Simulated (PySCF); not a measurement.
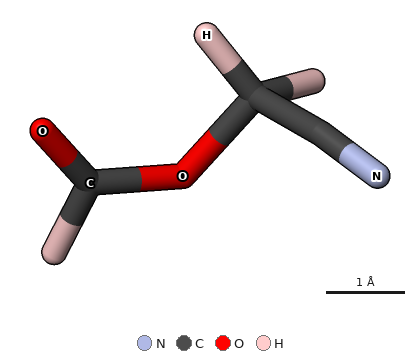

Figure 1. The structure (stick view, seen at a tilt). Bond lengths as drawn: C–C 1.42 Å, C–H 1.05 to 1.18 Å, C–N 1.15 Å and C–O 1.17 to 1.53 Å.

## C$_{3}$H$_{3}$NO$_{2}$: NMR shielding calculation

The run: NMR shielding calculation of C$_{3}$H$_{3}$NO$_{2}$ (cyanomethyl formate), SMILES N#CCOC=O. Method and program: GIAO PBE0/pcSseg-1 NMR shielding, non-relativistic, gas phase (PySCF 2.14.0).

The geometry comes from this level: GFN2-xTB, MD frame at 3933 fs, 500 K. Figures and captions count atoms from 1; the log counts them from 0 in places.

**The input**
```
{"job": {"kind": "nmr", "xc": "PBE0", "basis": "pcSseg-1", "pop": false}, "charge": 0, "multiplicity": 1}
N     -1.243697     3.649694     3.041748
C     -0.334299     3.328854     2.413455
C      0.673811     2.705881     1.637607
O      0.174681     1.884729     0.443836
C      0.091880     2.538222    -0.711865
O      0.507468     3.560020    -1.104667
H      1.015815     1.988652     2.345967
H      1.380353     3.362971     1.218675
H     -0.381357     1.714060    -1.402902
```

The first line tells a small driver script what to run in PySCF; the rest is the geometry in Å.

Launch command:
```bash
OMP_NUM_THREADS=1 python <driver script> task.json out
```

**The program's output**
```
coarse grid: 8352 points
cycle   1  E = -320.6688191109  dE =  1.048e+00  |g| = 8.950e-01  |ddm| = 2.786e+00
cycle   2  E = -320.1936636616  dE =  4.752e-01  |g| = 1.790e+00  |ddm| = 1.631e+00
cycle   3  E = -320.8120717988  dE = -6.184e-01  |g| = 2.649e-01  |ddm| = 1.194e+00
cycle   4  E = -320.8238326705  dE = -1.176e-02  |g| = 9.587e-02  |ddm| = 1.967e-01
cycle   5  E = -320.8255069059  dE = -1.674e-03  |g| = 1.547e-02  |ddm| = 6.120e-02
cycle   6  E = -320.8255313526  dE = -2.445e-05  |g| = 1.141e-02  |ddm| = 1.603e-02
cycle   7  E = -320.8255563896  dE = -2.504e-05  |g| = 2.312e-03  |ddm| = 7.294e-03
cycle   8  E = -320.8255574737  dE = -1.084e-06  |g| = 3.042e-04  |ddm| = 1.616e-03
final grid: 83152 points
cycle   9  E = -320.8815214534  dE = -5.950e-06  |g| = 1.225e-02  |ddm| = 1.859e-02
cycle  10  E = -320.8814847580  dE =  3.670e-05  |g| = 1.910e-02  |ddm| = 1.637e-02
cycle  11  E = -320.8815479558  dE = -6.320e-05  |g| = 1.080e-03  |ddm| = 9.868e-03
cycle  12  E = -320.8815481745  dE = -2.186e-07  |g| = 3.739e-04  |ddm| = 7.723e-04
cycle  13  E = -320.8815481982  dE = -2.374e-08  |g| = 1.047e-04  |ddm| = 2.649e-04
cycle  14  E = -320.8815482002  dE = -1.991e-09  |g| = 2.956e-05  |ddm| = 8.109e-05
cycle  15  E = -320.8815482004  dE = -1.482e-10  |g| = 1.511e-05  |ddm| = 2.322e-05
```

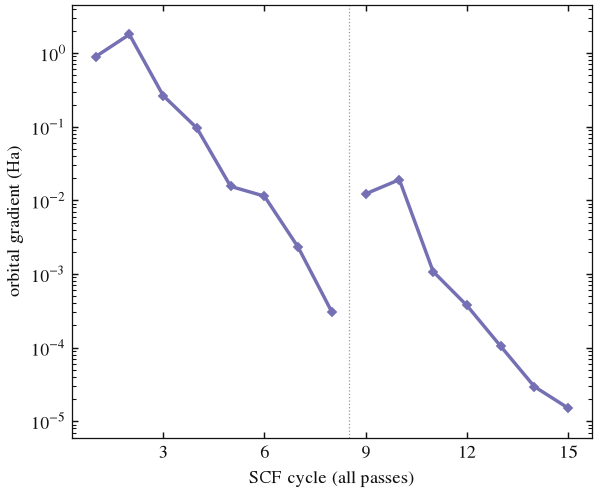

Figure 2. Convergence of the self-consistent field: orbital gradient against the SCF cycle. The dotted line marks the change from a coarse to the final integration grid. The first 8 cycles use a coarse grid, the final grid takes over at cycle 9, and the field converges after 15 cycles in all.

```
converged SCF energy = -320.8815482004

GIAO shielding tensors (ppm)
atom      isotropic    diamagn.    paramagn.     s11        s22        s33       span
  0 N      -65.030     337.007    -402.037   -258.957   -196.845    260.713    519.670
  1 C       65.480     261.971    -196.491    -52.496    -48.430    297.368    349.864
  2 C      137.372     239.373    -102.001     97.377    133.983    180.755     83.378
  3 O      117.393     401.386    -283.992    -34.852    180.826    206.205    241.057
  4 C       26.295     256.032    -229.738    -76.045     70.285     84.644    160.688
  5 O      -79.509     397.770    -477.279   -343.923   -171.834    277.230    621.153
  6 H       27.722      28.955      -1.234     22.332     28.147     32.686     10.353
  7 H       27.077      24.961       2.116     22.855     27.489     30.887      8.033
  8 H       22.694      30.496      -7.801     17.382     22.914     27.787     10.405
```

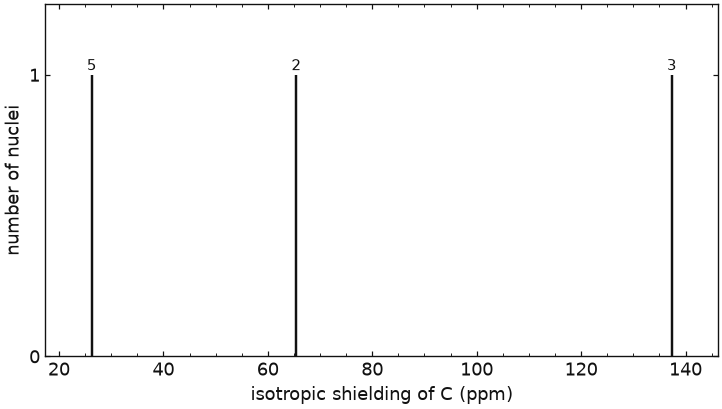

Figure 3. Isotropic shieldings of the carbon nuclei in this fixed geometry, labelled by atom number; shielding grows to the right, so chemical shift grows to the left. The least shielded is C5 (26.3 ppm), the most shielded C3 (137.4 ppm).

**Key numbers**

| quantity | value |
| --- | --- |
| outcome | converged |
| total energy | −320.881548 hartree |
| HOMO | −8.88 eV |
| LUMO | −1.16 eV |
| dipole moment | 3.00 D |
| isotropic shielding, N | −65.0 ppm |
| isotropic shielding, C | 26.3 to 137.4 ppm |
| isotropic shielding, O | −79.5 to 117.4 ppm |
| isotropic shielding, H | 22.7 to 27.7 ppm |
| hardware | 1 CPU thread, shared host |
| wall time | 6.4 s |
| peak memory | 0.53 GiB |

Hardware: one thread of AMD EPYC 7B13. The machine was shared with other jobs.
